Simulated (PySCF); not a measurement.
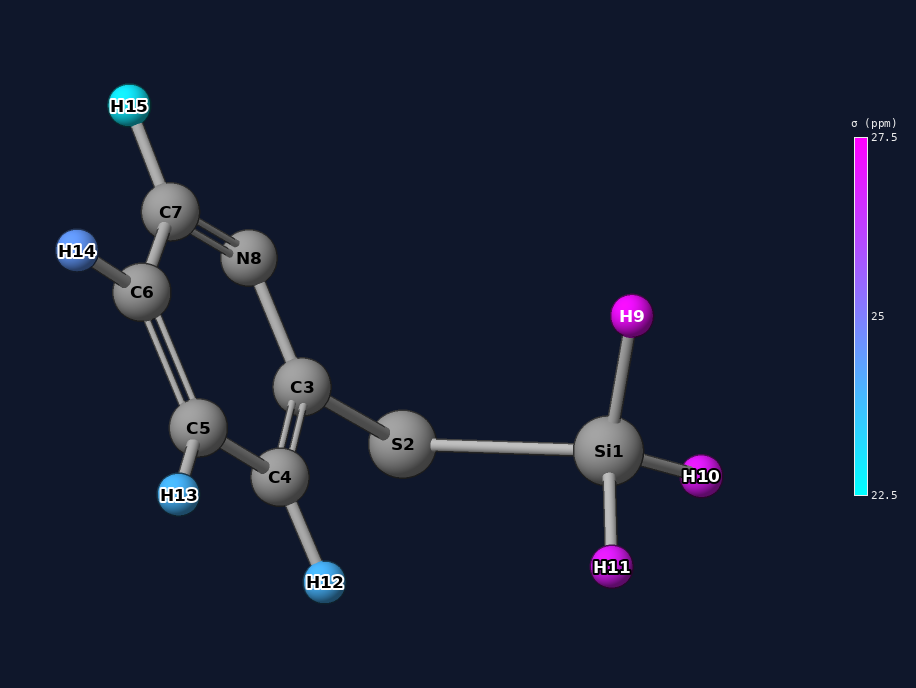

Atoms are coloured by their isotropic NMR shieldings (H only, the others grey). Geometry: an end point of a reaction path computed with GFN2-xTB. Properties computed with GIAO PBE0/pcSseg-1 NMR shielding, non-relativistic, gas phase (PySCF 2.14.0).

Q: Which H atom is the most shielded (lowest chemical shift)?

A: H9 (27.22 ppm).

Q: Which H atom is the least shielded (highest chemical shift)?

A: H15 (22.88 ppm).

Q: How wide is the range of H shifts?

A: 4.34 ppm.

List the isotropic NMR shieldings of the H atoms.

| atom | σ (ppm) |
| --- | --- |
| H9 | 27.22 |
| H10 | 26.98 |
| H11 | 26.94 |
| H12 | 23.93 |
| H13 | 23.91 |
| H14 | 24.47 |
| H15 | 22.88 |

Time and hardware: the PBE0/pcSseg-1 NMR shielding run behind this (15 atoms in its input) took 18 s of wall time on one thread of Arm Neoverse V2, with a peak memory of 0.83 GiB. The host was shared with other jobs, which can slow a run.
